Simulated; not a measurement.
# A thicker film of MgSe (110) from two thinner ones

In a field along its normal an insulating film takes a dipole p. Written as a length, p/(ε₀AE), it should grow by 1 − 1/ε for each ångström added.

**Method.** Plane waves with PAW datasets (the program's set soft_2), PBEsol; rocksalt films relaxed at a bulk in-plane lattice constant near the measured one, then held in weak fields of both signs with a dipole correction (A is the cell's area, E the outer field).

| run | distance between the outer atoms (Å) | p/(ε₀AE) (Å) |
| --- | --- | --- |
| 5 units | 7.822 | 9.216 |
| 8 units | 13.678 | 14.156 |
| 12 units | 21.360 | ? |

**Question.** What value belongs in the row marked “?”, and how far can the other rows tell?

Two rows fix a line: slope = (14.156 − 9.216) / (13.678 − 7.822) = 0.8436, intercept 2.6173. That slope means ε = 1/(1 − 0.8436) = 6.39. At 21.360 it gives 0.8436 × 21.360 + 2.6173 = 20.637 Å, beyond the rows fitted. Rounding of the rows alone allows about ±0.003 Å there; two rows can't show whether the line holds.

The run itself gives 20.702 Å: a miss of +0.065 Å, or 0.3 % of the value. The length is met to within 1 %, though ε is more sensitive than the length: the two thickest films give ε = 6.76.

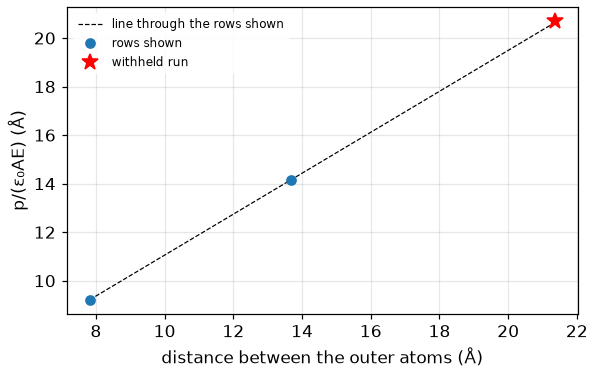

The fit and the withheld run.

**Limits.** This is the electronic response alone. A unit is one step of the cut along the normal (a plane, a pair of planes or a cell), and the layers relax along it, away from their bulk spacing where the functional's lattice constant differs from the one held.

Measured cost of this study's runs, whether or not they are used above (PBEsol, MgSe, k-mesh 8×6×1, cutoff 420 eV), all on 4 threads of Arm Neoverse V1, shared host:

| run | atoms | runs | wall time |
| --- | --- | --- | --- |
| relaxation of atoms | 10 | 3 | 78 s to 2.5 min each |
| SCF | 10 | 2 | 34 to 35 s each |
| relaxation of atoms | 16 | 1 | 6.3 min |
| SCF | 16 | 2 | 89 to 91 s each |
| relaxation of atoms and DOS | 24 | 1 | 13 min |
| SCF | 24 | 2 | 3.1 to 3.2 min each |
| relaxation of atoms | 24 | 2 | 6.8 to 6.9 min each |
